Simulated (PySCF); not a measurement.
# C2H2BF: electronic structure in real space

Aim: take C2H2BF and pull one bond apart with RHF, UHF and CASSCF, treat its π system by CASSCF and NEVPT2 and localise its valence orbitals.

Program: PySCF 2.14.0. Level of theory: levels as typed in each script, gas phase, geometry from GFN2-xTB. These are calculated values, not measurements.

**1. Starting geometry**

SMILES `C#CBF`, 6 atoms, charge 0, spin multiplicity 1.

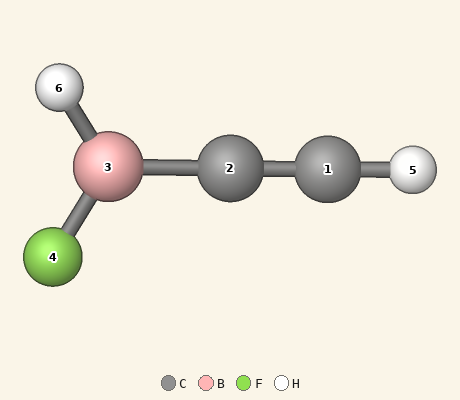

The geometry (carbon grey, boron pink, fluorine green, hydrogen white); atoms are numbered from 1 in the order of the file.

Coordinates:

```xyz
6

C    -1.9305    0.1605    0.0000
C    -0.7641   -0.1406    0.0000
B     0.6989   -0.5270    0.0000
F     1.6173    0.4154    0.0000
H    -2.9502    0.4198    0.0000
H     1.0672   -1.6426    0.0000
```

**2. Stretching a bond (6-311g**)**

The input, input.py:

```python
import numpy as np
from pyscf import gto, scf, mcscf

mol = gto.M(atom='''
C     -1.93048     0.16045     0.00000
C     -0.76407    -0.14064     0.00000
B      0.69889    -0.52696     0.00000
F      1.61732     0.41541     0.00000
H     -2.95022     0.41981     0.00000
H      1.06719    -1.64256     0.00000
''', basis='6-311g**', charge=0, spin=0, verbose=4)
# stretch the bond between atoms 2 and 3, from long to short, fragments rigid
a, b, move = 1, 2, [2, 3, 5]
xyz = mol.atom_coords(unit='Angstrom')
u = xyz[b] - xyz[a]
r0 = np.linalg.norm(u)
rows, last, dm_u = [], None, None
for r in [4.48, 3.52, 2.88, 2.48, 2.16, 1.92, 1.76, 1.6, 1.47]:
    new = xyz.copy()
    new[move] += u / r0 * (r - r0)
    m = mol.set_geom_(new, unit='Angstrom', inplace=False)
    rhf = scf.RHF(m).density_fit(auxbasis='def2-universal-jkfit').run()
    uhf = scf.UHF(m).density_fit(auxbasis='def2-universal-jkfit').newton()
    if dm_u is None:
        c = rhf.mo_coeff
        h = m.nelectron // 2 - 1
        ca, cb = c.copy(), c.copy()
        ca[:, h], cb[:, h] = (c[:, h] + c[:, h + 1]) / 2**.5, (c[:, h] - c[:, h + 1]) / 2**.5
        dm_u = np.array([x[:, :h + 1] @ x[:, :h + 1].T for x in (ca, cb)])
    uhf.kernel(dm0=dm_u)
    for _ in range(3):
        c, _, stable, _ = uhf.stability(return_status=True)
        if stable:
            break
        uhf.kernel(c, uhf.mo_occ)
    dm_u = uhf.make_rdm1()
    mc = mcscf.CASSCF(rhf, 2, 2)
    mc.natorb = True
    mc.fix_spin_(ss=0)
    guess = mcscf.addons.make_natural_orbitals(uhf)[1] if last is None else mcscf.project_init_guess(mc, last.mo_coeff, last.mol)
    mc.kernel(guess)
    last = mc
    act = slice(mc.ncore, mc.ncore + mc.ncas)
    print('r %.3f  RHF %.6f  UHF %.6f  <S^2> %.3f  CASSCF %.6f  occupations' % (r, rhf.e_tot, uhf.e_tot, uhf.spin_square()[0], mc.e_tot), mc.mo_occ[act].round(4))
    rows.append((new, rhf.e_tot, uhf.e_tot, uhf.spin_square()[0], mc.e_tot, mc.mo_occ[act], mc.mo_coeff[:, act], dm_u[0] - dm_u[1], rhf.converged and uhf.converged and mc.converged))
    np.savez('result.npz', **{k: [row[i] for row in rows] for i, k in enumerate('xyz rhf uhf s2 cas occ c spin ok'.split())})
```

On the command line:

```bash
$ OMP_NUM_THREADS=1 python input.py
```

What it wrote:

```text
[ENV] PYSCF_TMPDIR <dir>
[ENV] PYSCF_MAX_MEMORY 1375
[INPUT] verbose = 4
[INPUT] num. atoms = 6
[INPUT] num. electrons = 28
[INPUT] charge = 0
[INPUT] spin (= nelec alpha-beta = 2S) = 0
[INPUT] symmetry False subgroup None
[INPUT] Mole.unit = angstrom
[INPUT] Symbol           X                Y                Z      unit          X                Y                Z       unit  Magmom
[INPUT]  1 C     -1.930480000000   0.160450000000   0.000000000000 AA   -3.648078488950   0.303206556686   0.000000000000 Bohr   0.0
[INPUT]  2 C     -0.764070000000  -0.140640000000   0.000000000000 AA   -1.443883039996  -0.265771082159   0.000000000000 Bohr   0.0
[INPUT]  3 B      0.698890000000  -0.526960000000   0.000000000000 AA    1.320710691197  -0.995810078601   0.000000000000 Bohr   0.0
[INPUT]  4 F      1.617320000000   0.415410000000   0.000000000000 AA    3.056291855782   0.785011129406   0.000000000000 Bohr   0.0
[INPUT]  5 H     -2.950220000000   0.419810000000   0.000000000000 AA   -5.575107807214   0.793325924354   0.000000000000 Bohr   0.0
[INPUT]  6 H      1.067190000000  -1.642560000000   0.000000000000 AA    2.016696822875  -3.103988543166   0.000000000000 Bohr   0.0

nuclear repulsion = 82.9849528105721
number of shells = 40
number of NR pGTOs = 140
number of NR cGTOs = 84
basis = 6-311g**
ecp = {}
New geometry
   1 C     -1.930480000000   0.160450000000   0.000000000000 AA   -3.648078488950   0.303206556686   0.000000000000 Bohr
   2 C     -0.764070000000  -0.140640000000   0.000000000000 AA   -1.443883039996  -0.265771082159   0.000000000000 Bohr
   3 B      3.567452815525  -1.284453839130   0.000000000000 AA    6.741508783651  -2.427265975602   0.000000000000 Bohr
   4 F      4.485882815525  -0.342083839130   0.000000000000 AA    8.477089948235  -0.646444767596   0.000000000000 Bohr
   5 H     -2.950220000000   0.419810000000   0.000000000000 AA   -5.575107807214   0.793325924354   0.000000000000 Bohr
   6 H      3.935752815525  -2.400053839130   0.000000000000 AA    7.437494915328  -4.535444440167   0.000000000000 Bohr

******** <class 'pyscf.df.df_jk.DFRHF'> ********
method = DFRHF
initial guess = minao
damping factor = 0
level_shift factor = 0
DIIS = <class 'pyscf.scf.diis.CDIIS'>
diis_start_cycle = 1
diis_space = 8
diis_damp = 0
SCF conv_tol = 1e-09
SCF conv_tol_grad = None
SCF max_cycles = 50
direct_scf = False
Set gradient conv threshold to 3.16228e-05
Initial guess from minao.
******** <class 'pyscf.df.df.DF'> ********
auxbasis = def2-universal-jkfit
init E= -200.993019926395
[... the frontier-level lines of each cycle are left out ...]
cycle= 1 E= -200.580531234919  delta_E= 0.412  |g|= 0.63  |ddm|=  1.9


cycle= 2 E= -200.028897826414  delta_E= 0.552  |g|= 1.07  |ddm|= 2.33
cycle= 3 E= -200.666727909962  delta_E= -0.638  |g|= 0.383  |ddm|= 2.17
cycle= 4 E= -200.697232799576  delta_E= -0.0305  |g|= 0.212  |ddm|= 0.317
cycle= 5 E= -200.715329133099  delta_E= -0.0181  |g|= 0.0995  |ddm|= 0.452
cycle= 6 E= -200.725014620796  delta_E= -0.00969  |g|= 0.0474  |ddm|= 0.294
cycle= 7 E= -200.731510792454  delta_E= -0.0065  |g|= 0.0482  |ddm|= 0.259
cycle= 8 E= -200.733291426531  delta_E= -0.00178  |g|= 0.0243  |ddm|= 0.0845
cycle= 9 E= -200.73431051184  delta_E= -0.00102  |g|= 0.00708  |ddm|= 0.133
cycle= 10 E= -200.734332575962  delta_E= -2.21e-05  |g|= 0.00201  |ddm|= 0.0354
cycle= 11 E= -200.734336981879  delta_E= -4.41e-06  |g|= 0.000509  |ddm|= 0.0091
cycle= 12 E= -200.734337710947  delta_E= -7.29e-07  |g|= 0.000355  |ddm|= 0.00194
cycle= 13 E= -200.734338487373  delta_E= -7.76e-07  |g|= 0.000282  |ddm|= 0.00244
cycle= 14 E= -200.734339670871  delta_E= -1.18e-06  |g|= 0.000204  |ddm|= 0.00472
cycle= 15 E= -200.734340589119  delta_E= -9.18e-07  |g|= 0.000135  |ddm|= 0.0059
cycle= 16 E= -200.734340834331  delta_E= -2.45e-07  |g|= 6.56e-05  |ddm|= 0.00327
cycle= 17 E= -200.734340890861  delta_E= -5.65e-08  |g|= 2.65e-05  |ddm|= 0.00194
cycle= 18 E= -200.734340894301  delta_E= -3.44e-09  |g|= 1.46e-05  |ddm|= 0.000427
cycle= 19 E= -200.734340894662  delta_E= -3.61e-10  |g|= 7.22e-06  |ddm|= 0.000111
Extra cycle  E= -200.734340894676  delta_E= -1.46e-11  |g|= 6.13e-06  |ddm|= 1.68e-05
converged SCF energy = -200.734340894676

******** <class 'pyscf.soscf.newton_ah.SecondOrderDFUHF'> ********
method = SecondOrderDFUHF
initial guess = minao
damping factor = 0
level_shift factor = 0
DIIS = <class 'pyscf.scf.diis.CDIIS'>
diis_start_cycle = 1
diis_space = 8
diis_damp = 0
SCF conv_tol = 1e-09
SCF conv_tol_grad = None
SCF max_cycles = 50
direct_scf = False
number electrons alpha = 14  beta = 14
******** <class 'pyscf.df.df_jk.DFUHF'> Newton solver flags ********
SCF tol = 1e-09
conv_tol_grad = None
max. SCF cycles = 50
direct_scf = False
max_cycle_inner = 12
max_stepsize = 0.05
ah_start_tol = 1e+09
ah_level_shift = 0
ah_conv_tol = 1e-12
ah_lindep = 1e-14
ah_start_cycle = 1
ah_max_cycle = 40
ah_grad_trust_region = 2.5
kf_interval = 4
kf_trust_region = 5
canonicalization = True
Set conv_tol_grad to 3.16228e-05
******** <class 'pyscf.df.df.DF'> ********
auxbasis = def2-universal-jkfit
Initial guess E= -200.632203210742  |g|= 0.381895
macro= 0  E= -200.771887936931  delta_E= -0.139685  |g|= 0.394581  3 KF 16 JK
macro= 1  E= -200.861199872641  delta_E= -0.0893119  |g|= 0.209411  3 KF 18 JK
macro= 2  E= -200.863534696468  delta_E= -0.00233482  |g|= 6.61544e-05  5 KF 23 JK
macro= 3  E= -200.8635346982  delta_E= -1.73202e-09  |g|= 2.74977e-05  1 KF 5 JK
macro= 4  E= -200.8635346982  delta_E= 0  |g|= 1.16789e-05  1 KF 2 JK
Canonicalize SCF orbitals
macro X = 5  E=-200.8635346982  |g|= 1.16789e-05  total 14 KF 70 JK
converged SCF energy = -200.8635346982  <S^2> = 1.0783974  2S+1 = 2.3051225
uhf_internal: lowest eigs of H = [0.00017642 0.02682428 0.15497471]
<class 'pyscf.soscf.newton_ah.SecondOrderDFUHF'> wavefunction is stable in the internal stability analysis

******** <class 'pyscf.mcscf.df.DFCASSCF'> ********
CAS (1e+1e, 2o), ncore = 13, nvir = 69
max_cycle_macro = 50
max_cycle_micro = 4
conv_tol = 1e-07
conv_tol_grad = None
orbital rotation max_stepsize = 0.02
orbital rotation threshold for CI restart = 0.01
...
max_cycle_inner = 12
max_stepsize = 0.05
ah_start_tol = 1e+09
ah_level_shift = 0
ah_conv_tol = 1e-12
ah_lindep = 1e-14
ah_start_cycle = 1
ah_max_cycle = 40
ah_grad_trust_region = 2.5
kf_interval = 4
kf_trust_region = 5
canonicalization = True
Set conv_tol_grad to 3.16228e-05
******** <class 'pyscf.df.df.DF'> ********
auxbasis = def2-universal-jkfit
Initial guess E= -201.066580229769  |g|= 0.0251863
macro= 0  E= -201.067063538859  delta_E= -0.000483309  |g|= 0.000165212  3 KF 12 JK
macro= 1  E= -201.067063538859  delta_E= -2.84217e-13  |g|= 2.75267e-06  1 KF 2 JK
Canonicalize SCF orbitals
macro X = 2  E=-201.067063538859  |g|= 2.75267e-06  total 5 KF 17 JK
converged SCF energy = -201.067063538859  <S^2> = 1.811884e-13  2S+1 = 1
uhf_internal: lowest eigs of H = [0.02897873 0.15587486 0.32651193]
<class 'pyscf.soscf.newton_ah.SecondOrderDFUHF'> wavefunction is stable in the internal stability analysis

******** <class 'pyscf.mcscf.df.DFCASSCF'> ********
CAS (1e+1e, 2o), ncore = 13, nvir = 69
max_cycle_macro = 50
max_cycle_micro = 4
conv_tol = 1e-07
conv_tol_grad = None
orbital rotation max_stepsize = 0.02
orbital rotation threshold for CI restart = 0.01
augmented hessian ah_max_cycle = 30
augmented hessian ah_conv_tol = 1e-12
augmented hessian ah_linear dependence = 1e-14
augmented hessian ah_level shift = 1e-08
augmented hessian ah_start_tol = 2.5
augmented hessian ah_start_cycle = 3
augmented hessian ah_grad_trust_region = 3
kf_trust_region = 3
kf_interval = 4
ci_response_space = 4
ci_grad_trust_region = 3
with_dep4 0
natorb = True
canonicalization = True
sorting_mo_energy = False
ao2mo_level = 2
internal_rotation = False
******** <class 'pyscf.fci.addons.SpinPenaltyFCISolver'> ********
max. cycles = 50
conv_tol = 1e-08
davidson only = True
linear dependence = 1e-12
level shift = 0.001
max iter space = 12
nroots = 1
pspace_size = 400
spin = None
DFCASCI/DFCASSCF: density fitting for JK matrix and 2e integral transformation
CASCI E = -200.989891816964  S^2 = 0.0000000
Set conv_tol_grad to 0.000316228
macro iter   1 ( 20 JK    4 micro), CASSCF E = -201.074031405508  dE = -8.41395885e-02  S^2 = 0.0000000
               |grad[o]|= 1.18  |grad[c]|=0.0778  |ddm|=0.0027  |maxRot[o]|=0.112
macro iter   2 ( 15 JK    4 micro), CASSCF E = -201.076904358932  dE = -2.87295342e-03  S^2 = 0.0000000
               |grad[o]|=0.205  |grad[c]|=0.00293  |ddm|=0.00212  |maxRot[o]|=0.115
macro iter   3 ( 12 JK    3 micro), CASSCF E = -201.076906718725  dE = -2.35979289e-06  S^2 = 0.0000000
               |grad[o]|=0.00384  |grad[c]|=2.75e-05  |ddm|=9.19e-05  |maxRot[o]|=0.00677
macro iter   4 (  3 JK    1 micro), CASSCF E = -201.076906719569  dE = -8.44323722e-10  S^2 = 0.0000000
               |grad[o]|=4.18e-05  |grad[c]|=1.1e-06  |ddm|=1.43e-06  |maxRot[o]|=0.000126
1-step CASSCF converged in   4 macro ( 50 JK  12 micro) steps
CASSCF canonicalization
Natural occ [1.99151347 0.00848653]
Natural orbital (expansion on meta-Lowdin AOs) in CAS space
               #1        #2
0 C 1s           0.00034  -0.00027
0 C 2s           0.03276   0.05242
0 C 3s          -0.00606   0.05219
0 C 4s           0.00202  -0.01216
0 C 2px         -0.02245  -0.00346
0 C 2py          0.00238  -0.00399
0 C 2pz          0.00007   0.00008
0 C 3px          0.00065  -0.00652
0 C 3py          0.00119   0.00028
0 C 3pz         -0.00000  -0.00003
0 C 4px         -0.01707   0.01188
0 C 4py          0.00373  -0.00420
0 C 4pz          0.00000   0.00000
0 C 3dxy         0.00091  -0.00627
0 C 3dyz        -0.00000  -0.00000
0 C 3dz^2        0.00112  -0.00777
0 C 3dxz         0.00000   0.00001
0 C 3dx2-y2     -0.00093   0.01134
1 C 1s           0.00434   0.00066
1 C 2s          -0.46874   0.46740
1 C 3s           0.02233  -0.04456
1 C 4s          -0.00455   0.03785
1 C 2px          0.59543  -0.38332
1 C 2py         -0.15241   0.10128
1 C 2pz          0.00008  -0.00009
1 C 3px          0.03459  -0.05440
1 C 3py         -0.00498   0.01842
1 C 3pz         -0.00000  -0.00005
1 C 4px         -0.01033  -0.05962
1 C 4py          0.00272   0.01343
1 C 4pz          0.00000   0.00000
1 C 3dxy        -0.01433   0.03606
1 C 3dyz         0.00000   0.00002
1 C 3dz^2       -0.01195   0.04355
1 C 3dxz        -0.00000  -0.00005
1 C 3dx2-y2      0.02422  -0.05561
2 B 1s          -0.00713  -0.00358
2 B 2s          -0.32030  -0.53080
2 B 3s           0.04112   0.03382
2 B 4s          -0.00247   0.01974
2 B 2px         -0.49140  -0.47698
2 B 2py          0.16911   0.17462
2 B 2pz          0.00003   0.00003
2 B 3px         -0.08387  -0.12674
2 B 3py          0.02245   0.03711
2 B 3pz          0.00000  -0.00001
2 B 4px         -0.01839   0.01611
2 B 4py          0.00246  -0.01300
2 B 4pz          0.00000   0.00001
2 B 3dxy        -0.02090  -0.07887
2 B 3dyz         0.00000   0.00000
2 B 3dz^2       -0.01556  -0.06915
2 B 3dxz        -0.00000   0.00000
2 B 3dx2-y2      0.03360   0.11632
3 F 1s           0.00001   0.00008
3 F 2s           0.02215   0.02339
3 F 3s           0.00159   0.00574
3 F 4s           0.00013   0.00131
3 F 2px          0.07796   0.08929
3 F 2py         -0.03437  -0.03425
3 F 2pz          0.00000  -0.00001
3 F 3px         -0.02481  -0.04307
3 F 3py          0.02097   0.04528
3 F 3pz          0.00000   0.00000
3 F 4px         -0.00956  -0.02223
3 F 4py          0.00465   0.00739
3 F 4pz          0.00000   0.00000
3 F 3dxy        -0.00195  -0.01142
3 F 3dyz        -0.00000   0.00000
3 F 3dz^2        0.00042   0.00082
3 F 3dxz        -0.00000  -0.00000
3 F 3dx2-y2      0.00084  -0.00844
4 H 1s           0.03602  -0.00748
4 H 2s           0.00160   0.01453
4 H 3s          -0.00138   0.01036
4 H 2px          0.00072   0.00405
4 H 2py         -0.00025  -0.00079
4 H 2pz          0.00000  -0.00000
5 H 1s          -0.05749  -0.04032
5 H 2s           0.00481  -0.00461
5 H 3s           0.00044  -0.00557
5 H 2px          0.01045   0.03708
5 H 2py         -0.00082   0.00032
5 H 2pz         -0.00000  -0.00000
<CAS-nat-orb|mo-hf>  14     7        0.55418403
<CAS-nat-orb|mo-hf>  14     10       0.50343433
<CAS-nat-orb|mo-hf>  14     12      -0.47039320
<CAS-nat-orb|mo-hf>  15     25      -0.62148448
<CAS-nat-orb|mo-hf>  15     33       0.49395502
CASSCF energy = -201.076906719569
CASCI E = -201.076906719569  E(CI) = -2.14511134810749  S^2 = 0.0000000
r 1.470  RHF -201.067064  UHF -201.067064  <S^2> 0.000  CASSCF -201.076907  occupations [1.9915 0.0085]
```

Run time: 3.8 min. Hardware: 1 thread of Arm Neoverse V1, shared host; peak memory 0.2 GiB.

**3. Analysis of result.npz**

Energies in eV, each from its own lowest point:

```tsv
C2–B3 (Å)	RHF	UHF	CASSCF	⟨S²⟩ (UHF)	unpaired electrons (CASSCF)
4.48	9.06	5.55	6.00	1.08	2.00
3.52	7.44	5.59	6.08	1.09	2.00
2.88	5.62	4.66	4.65	1.11	0.32
2.48	4.02	3.90	3.43	0.54	0.08
2.16	2.46	2.46	2.13	0.00	0.02
1.92	1.23	1.23	1.05	0.00	0.01
1.76	0.49	0.49	0.40	0.00	0.00
1.60	0.00	0.00	0.00	0.00	0.00
1.47	0.01	0.01	0.07	0.00	0.00
```

(Continued in part 2 of 3.)
